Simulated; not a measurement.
# Gap against strain: (7,0) SiC nanotube

Set-up. Plane waves with PAW datasets, PBE, Fermi-Dirac smearing of 0.05 eV, no spin-orbit coupling. The period is scaled from its relaxed value of 5.335 Å and the atoms relax, within the symmetry of the start, at each strain ε (in %); gaps, in eV, are read on a band path.

| period (Å) | energy (eV a cell) | place of the conduction minimum (Γ = 0, Z = 1) | ε | gap |
| --- | --- | --- | --- | --- |
| 5.121 | +0.886 | 0.00 | −4 | 1.241 |
| 5.335 | 0.000 | 0.00 | 0 | 1.195 |
| 5.441 | +0.210 | 0.00 | 2 | 1.151 |
| 5.548 | +0.841 | 0.00 | 4 | 1.035 |
| 5.655 | +1.870 | 0.00 | 6 | 0.9216 |

One run is withheld: period (Å) = 5.228, with ε = −2. Fit a straight line gap = a + b × ε to the 5 rows shown and predict it.

**Fit.** The means are 1.6 for ε and 1.109 for gap. The sum of products of deviations is −1.864 and the sum of squares in ε is 59.2, so b = −1.864 / 59.2 = −0.03149 and a = 1.109 − (−0.03149) × 1.6 = 1.159. The residuals' standard deviation, with 3 degrees of freedom, is σ = 0.053.

**Prediction.** gap = 1.159 + (−0.03149) × −2 = 1.222. The run gave 1.227, so the prediction less the run is −0.0052. The standard error of a prediction there, σ√(1 + 1/5 + (−2 − 1.6)²/59.2), is 0.064, and the miss is 0.082 times that, for a point between the fitted rows. With so few rows σ is itself uncertain.

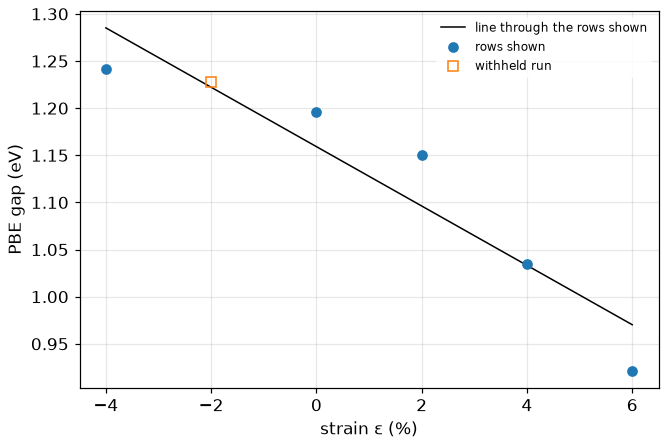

The fitted line, the rows shown and the withheld run.

The gap narrows at every step from compression to tension.

Caveats: Kohn-Sham gaps of a wire among periodic images, which in a check on one flat ribbon (7 Å apart) lowered the gap by 0.2 eV and flattened the slope; the slope b × 100 is a mean deformation potential of the gap, in eV per unit strain. Between neighbouring runs it lies between −5.8 and −0.7 eV, so a bend, a kink or scatter between runs makes one line a rough account. The unstrained row comes from a denser mesh than the others, which shifts its energy a little. Series of this kind are told only where this holds: a gap at every strain (compound wires with polar facets were set aside first). 88 of 101 did.

Wall times in the study that this comes from, which may hold more runs than are used here (PBE, SiC, 28 atoms, cutoff 420 eV), all on 4 threads of Arm Neoverse V1, shared host:

| run | k-mesh | runs | wall time |
| --- | --- | --- | --- |
| cell relaxation | 1×1×15 | 1 | 93 s |
| SCF, bands and DOS | 1×1×15 | 1 | 4.2 min |
| relaxation of atoms and bands | 1×1×12 | 3 | 4.6 to 4.8 min each |
| relaxation of atoms and bands | 1×1×11 | 2 | 4.8 min each |
